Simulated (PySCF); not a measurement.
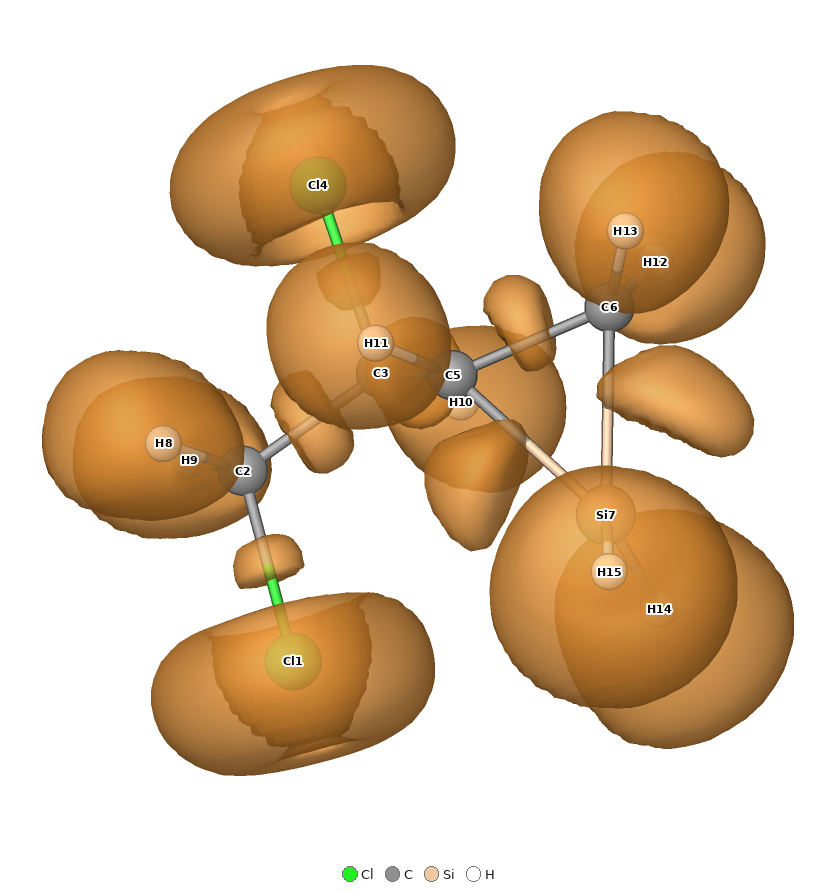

The picture shows: C4H8Cl2Si. Isosurface of the ELF at 0.8 (orange), seen at a tilt. Core shells and regions of very low density are left out.

Geometry: GFN2-xTB.

Level of theory: PBE0/pcSseg-1, SCF density, gas phase, non-relativistic (PySCF).

```xyz
15

Cl    1.9141    1.8597   -0.1799
C     2.0411    0.0869   -0.2294
C     0.6879   -0.5178   -0.5554
Cl    0.9924   -2.3021   -0.7647
C    -0.3381   -0.2861    0.4969
C    -1.8009   -0.5955    0.1437
Si   -1.4726    1.2354    0.4175
H     2.3889   -0.2415    0.7505
H     2.7822   -0.1622   -0.9888
H     0.3395   -0.1755   -1.5325
H    -0.0190   -0.6522    1.4671
H    -1.9609   -0.9704   -0.8582
H    -2.3429   -1.1830    0.8709
H    -1.3806    2.0878   -0.7507
H    -1.8355    1.8246    1.6910
```

### What do the ELF domains correspond to?

The surface consists of three regions between bonded C–C atoms (shared pairs), two regions between bonded C–Cl atoms (shared pairs), one region between bonded C–Si atoms (shared pairs), eight regions around hydrogen nuclei, one region on Si in which the atom's valence shell and bonds are merged and two rings or bowls of non-bonding electrons around Cl.

Values along some short contacts:
C–C (1.49 Å): the ELF peaks at about 0.95 between the atoms: localised, covalent bonding. C–Cl (1.78 Å): the ELF peaks at about 0.90 between the atoms, as expected for localised, covalent bonding.

The PBE0/pcSseg-1 NMR shielding run behind this (15 atoms in its input) needed 62 s of wall time on one thread of Arm Neoverse N1, with a peak memory of 0.82 GiB. The host was shared with other jobs.
